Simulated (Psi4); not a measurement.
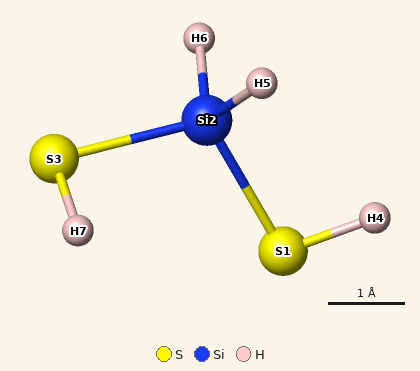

*The structure as given in the input (ball-and-stick view, seen at a tilt; atoms are numbered from 1 in the order of the input).*

Bond lengths as drawn: H–S 1.34 Å, H–Si 1.48 Å and S–Si 2.13 to 2.14 Å.

# Energy and gradient calculation, with input and output: SiH₄S₂ (charge −1) (part 1 of 2)

SiH₄S₂, charge −1, multiplicity 2, computed with revPBE/def2-SVPD, UKS (Psi4 1.11).

The geometry is that of the parent species in another charge or spin state. The geometry comes from this level: PBE0-D4/def2-TZVP.

**The input (h4s2si.py)**
```python
import psi4

psi4.set_memory('1600 MB')
psi4.set_num_threads(1)
psi4.core.set_output_file('output.dat', False)

geom = psi4.geometry("""
-1 2
S     -2.72290637    -1.77653153    -1.02971177
Si     0.00056692     0.79916518     0.47054181
S      2.94948454    -1.30145438     2.21362518
H     -3.58783402    -0.12396603    -2.75559863
H      0.90952518     2.43283341    -1.61949529
H     -1.01194834     2.38974766     2.54243753
H      3.57876333    -2.54829568     0.09146274
units bohr
symmetry c1
""")

options = {'basis': 'def2-SVPD', 'reference': 'uks', 'puream': True, 'e_convergence': 1e-09, 'd_convergence': 1e-08, 'scf_type': 'pk', 'dft_radial_points': 99, 'dft_spherical_points': 590, 'maxiter': 200}
psi4.set_options(options)

E, wfn = psi4.gradient("REVPBE", return_wfn=True)
psi4.oeprop(wfn, "DIPOLE", "WIBERG_LOWDIN_INDICES", "QUADRUPOLE")
print('gradient / Eh bohr^-1')
print(E.np.round(6))
print(f'energy = {wfn.energy():.10f} Eh')
```

Run on 1 thread of Intel Xeon (Sapphire Rapids), 64 GiB of memory available, shared host.

Command:
```bash
python h4s2si.py
```

**What the program printed**
```
gradient() will perform analytic gradient computation.

   => Loading Basis Set <=

    Name: DEF2-SVPD
    Role: ORBITAL
    Keyword: BASIS

         ---------------------------------------------------------
                                   SCF
                              UKS Reference
                        1 Threads,   1525 MiB Core
         ---------------------------------------------------------

  ==> Geometry <==

    Molecular point group: c1
    Full point group: C1

    Geometry (in Bohr), charge = -1, multiplicity = 2:

       Center              X                  Y                   Z               Mass
    ------------   -----------------  -----------------  -----------------  -----------------
         S           -2.797398202120    -1.006521845606    -1.543108775403    31.972071174400
         SI          -0.073924912120     1.569174864394    -0.042855195403    27.976926534650
         S            2.874992707880    -0.531444695606     1.700228174597    31.972071174400
         H           -3.662325852120     0.646043654394    -3.268995635403     1.007825032230
         H            0.835033347880     3.202843094394    -2.132892295403     1.007825032230
         H           -1.086440172120     3.159757344394     2.029040524597     1.007825032230
         H            3.504271497880    -1.778285995606    -0.421934265403     1.007825032230

  Running in c1 symmetry.

  Rotational constants: A =      0.40511  B =      0.08217  C =      0.07092 [cm^-1]
  Rotational constants: A =  12144.89852  B =   2463.52651  C =   2126.14454 [MHz]
  Nuclear repulsion =  195.375236198068677

  Charge       = -1
  Multiplicity = 2
  Electrons    = 51
  Nalpha       = 26
  Nbeta        = 25

  ==> Algorithm <==

  SCF Algorithm Type is PK.
  DIIS enabled.
  MOM disabled.
  Fractional occupation disabled.
  Guess Type is SAD.
  Energy threshold   = 1.00e-09
  Density threshold  = 1.00e-08
  Integral threshold = 1.00e-12

  ==> Primary Basis <==

  Basis Set: DEF2-SVPD
    Blend: DEF2-SVPD
    Number of shells: 48
    Number of basis functions: 110
    Number of Cartesian functions: 116
    Spherical Harmonics?: true
    Max angular momentum: 2

  ==> DFT Potential <==

   => LibXC <=

    Version 7.1.2

   => Composite Functional: REVPBE <=

    revPBE GGA Exchange-Correlation Functional

    Deriv               =              1
    GGA                 =           TRUE
    Meta                =          FALSE

    Exchange Hybrid     =          FALSE
    MP2 Hybrid          =          FALSE

   => Exchange Functionals <=

    1.0000   XC_GGA_X_PBE_R

   => Correlation Functionals <=

    1.0000     XC_GGA_C_PBE

   => LibXC Density Thresholds  <==

    XC_GGA_C_PBE:  1.00E-12
    XC_GGA_X_PBE_R:  1.00E-15

   => Molecular Quadrature <=

    Radial Scheme          =       TREUTLER
    Pruning Scheme         =           NONE
    Nuclear Scheme         =       TREUTLER

    Blocking Scheme        =         OCTREE
    BS radius alpha        =              1
    Pruning alpha          =              1
    Radial Points          =             99
    Spherical Points       =            590
    Total Points           =         392148
    Total Blocks           =           2851
    Max Points             =            256
    Max Functions          =            108
    Weights Tolerance      =       1.00E-15

  ==> Integral Setup <==

  Using in-core PK algorithm.
   Calculation information:
      Number of atoms:                   7
      Number of AO shells:              48
      Number of primitives:             86
      Number of atomic orbitals:       116
      Number of basis functions:       110

      Integral cutoff                 1.00e-12
      Number of threads:                 1

  Performing in-core PK
  Using 37277130 doubles for integral storage.
  We computed 654959 shell quartets total.
  Whereas there are 692076 unique shell quartets.

  ==> DiskJK: Disk-Based J/K Matrices <==

    J tasked:                  Yes
    K tasked:                   No
    wK tasked:                  No
    Memory [MiB]:             1117
    Schwarz Cutoff:          1E-12

  Cached 2.5% of DFT collocation blocks in 0.027 [GiB].

  Minimum eigenvalue in the overlap matrix is 3.9470907773E-04.
  Reciprocal condition number of the overlap matrix is 5.0944713871E-05.
    Using symmetric orthogonalization.

  ==> Pre-Iterations <==

  SCF Guess: Superposition of Atomic Densities via on-the-fly atomic UHF (no occupation information).

   -------------------------
    Irrep   Nso     Nmo
   -------------------------
     A        110     110
   -------------------------
    Total     110     110
   -------------------------

  ==> Iterations <==

                        Total Energy        Delta E     RMS |[F,P]|

   @UKS iter SAD: -1087.65122483569667   -1.08765e+03   0.00000e+00
   @UKS iter   1: -1087.49013836658264    1.61086e-01   5.19752e-03 ADIIS/DIIS
   @UKS iter   2: -1086.96697253045659    5.23166e-01   9.09649e-03 ADIIS/DIIS
   @UKS iter   3: -1087.73503791859048   -7.68065e-01   1.25167e-03 ADIIS/DIIS
   @UKS iter   4: -1087.70494993880175    3.00880e-02   1.91230e-03 ADIIS/DIIS
   @UKS iter   5: -1087.75662447968239   -5.16745e-02   3.23962e-04 ADIIS/DIIS
   @UKS iter   6: -1087.75582374183159    8.00738e-04   3.83104e-04 ADIIS/DIIS
   @UKS iter   7: -1087.75831973226786   -2.49599e-03   4.80460e-05 DIIS
   @UKS iter   8: -1087.75831145536495    8.27690e-06   5.65537e-05 DIIS
   @UKS iter   9: -1087.75837146455046   -6.00092e-05   1.95796e-05 DIIS
   @UKS iter  10: -1087.75837887528269   -7.41073e-06   5.12855e-06 DIIS
   @UKS iter  11: -1087.75838243845351   -3.56317e-06   4.15133e-06 DIIS
   @UKS iter  12: -1087.75838465833613   -2.21988e-06   3.27912e-06 DIIS
   @UKS iter  13: -1087.75838595842447   -1.30009e-06   1.97993e-06 DIIS
   @UKS iter  14: -1087.75838615913153   -2.00707e-07   1.10344e-06 DIIS
   @UKS iter  15: -1087.75838618214357   -2.30120e-08   4.41434e-07 DIIS
   @UKS iter  16: -1087.75838618794978   -5.80621e-09   3.62779e-07 DIIS
   @UKS iter  17: -1087.75838619075057   -2.80079e-09   7.57353e-08 DIIS
   @UKS iter  18: -1087.75838619083788   -8.73115e-11   5.56437e-08 DIIS
   @UKS iter  19: -1087.75838619090337   -6.54836e-11   2.08737e-08 DIIS
   @UKS iter  20: -1087.75838619091041   -7.04858e-12   8.55206e-09 DIIS
  Energy and wave function converged.

  ==> Post-Iterations <==

   Electrons on quadrature grid:
      Nalpha   =   25.9999999727 ; deviation = -2.726e-08
      Nbeta    =   24.9999997241 ; deviation = -2.759e-07
      Ntotal   =   50.9999996969 ; deviation = -3.031e-07

   @Spin Contamination Metric:   9.529549680E-04
   @S^2 Expected:                7.500000000E-01
   @S^2 Observed:                7.509529550E-01
   @S   Expected:                5.000000000E-01
   @S   Observed:                5.000000000E-01

    Orbital Energies [Eh]
    ---------------------

    Alpha Occupied:

       1A    -87.896063     2A    -87.893571     3A    -65.301734
       4A     -7.526514     5A     -7.523083     6A     -5.548024
       7A     -5.544953     8A     -5.544635     9A     -5.541614
      10A     -5.539524    11A     -5.536175    12A     -4.940108
      13A     -3.350749    14A     -3.349070    15A     -3.347673
      16A     -0.525961    17A     -0.500373    18A     -0.320153
      19A     -0.223904    20A     -0.221372    21A     -0.170539
      22A     -0.145692    23A     -0.143845    24A     -0.082126
      25A     -0.071189    26A      0.101617

    Alpha Virtual:

      27A      0.109255    28A      0.114830    29A      0.135223
      30A      0.143047    31A      0.149371    32A      0.155404
      33A      0.159935    34A      0.165780    35A      0.171316
      36A      0.178681    37A      0.192501    38A      0.218550
      39A      0.223760    40A      0.239194    41A      0.253501
      42A      0.270045    43A      0.274443    44A      0.285408
      45A      0.304717    46A      0.336528    47A      0.354908
      48A      0.355167    49A      0.366602    50A      0.371630
      51A      0.382001    52A      0.384779    53A      0.396724
      54A      0.401716    55A      0.405717    56A      0.419640
      57A      0.431318    58A      0.440935    59A      0.452895
      60A      0.456346    61A      0.468630    62A      0.482253
      63A      0.495060    64A      0.512597    65A      0.524802
      66A      0.537006    67A      0.568679    68A      0.589173
      69A      0.660581    70A      0.688758    71A      0.705270
      72A      0.743772    73A      0.756474    74A      0.776910
      75A      0.800053    76A      0.854369    77A      0.863508
      78A      0.891041    79A      0.910862    80A      0.915007
      81A      0.917899    82A      0.926528    83A      0.952656
      84A      0.972284    85A      0.984505    86A      1.015705
      87A      1.062723    88A      1.079846    89A      1.108135
      90A      1.122887    91A      1.162148    92A      1.175193
      93A      1.185895    94A      1.188452    95A      1.329996
      96A      1.343381    97A      1.402201    98A      1.437181
      99A      1.739214   100A      1.794986   101A      1.797240
     102A      1.826431   103A      1.847061   104A      1.871458
     105A      1.897677   106A      1.950578   107A      2.184996
     108A      2.336134   109A      2.344027   110A      2.359138

    Beta Occupied:

       1A    -87.895632     2A    -87.893203     3A    -65.301524
       4A     -7.525989     5A     -7.522656     6A     -5.547352
       7A     -5.544376     8A     -5.543897     9A     -5.541226
      10A     -5.539012    11A     -5.535794    12A     -4.939847
      13A     -3.350477    14A     -3.348635    15A     -3.347397
      16A     -0.523100    17A     -0.497383    18A     -0.316721
      19A     -0.218783    20A     -0.216556    21A     -0.168673
      22A     -0.142865    23A     -0.140763    24A     -0.079755
      25A     -0.069147

    Beta Virtual:

      26A      0.116522    27A      0.116928    28A      0.120156
      29A      0.147213    30A      0.149090    31A      0.155440
      32A      0.160624    33A      0.166615    34A      0.173133
      35A      0.178575    36A      0.184414    37A      0.199774
      38A      0.222777    39A      0.227933    40A      0.245065
      41A      0.258686    42A      0.272560    43A      0.279133
      44A      0.291241    45A      0.311132    46A      0.345440
      47A      0.358553    48A      0.362665    49A      0.373723
      50A      0.380083    51A      0.389270    52A      0.392795
      53A      0.406216    54A      0.409119    55A      0.415893
      56A      0.431139    57A      0.441644    58A      0.450329
      59A      0.460925    60A      0.467168    61A      0.476532
      62A      0.491828    63A      0.504560    64A      0.519411
      65A      0.533109    66A      0.544100    67A      0.574935
      68A      0.595201    69A      0.665678    70A      0.692265
      71A      0.709298    72A      0.747127    73A      0.761249
      74A      0.782088    75A      0.805665    76A      0.859748
      77A      0.868613    78A      0.894876    79A      0.913686
      80A      0.918397    81A      0.921368    82A      0.930436
      83A      0.957630    84A      0.976704    85A      0.988615
      86A      1.019853    87A      1.067538    88A      1.086543
      89A      1.115230    90A      1.129059    91A      1.166225
      92A      1.179071    93A      1.190976    94A      1.192042
      95A      1.334891    96A      1.347356    97A      1.406718
      98A      1.443470    99A      1.740494   100A      1.802313
     101A      1.808339   102A      1.830850   103A      1.851268
     104A      1.877671   105A      1.903186   106A      1.952219
     107A      2.186972   108A      2.345717   109A      2.352513
     110A      2.374270
```

Timing: the Psi4 run behind this (7 atoms in its input) needed 85 s of wall time on one thread of Intel Xeon Platinum 8488C (Sapphire Rapids). The machine was shared with other jobs, which can slow a run.
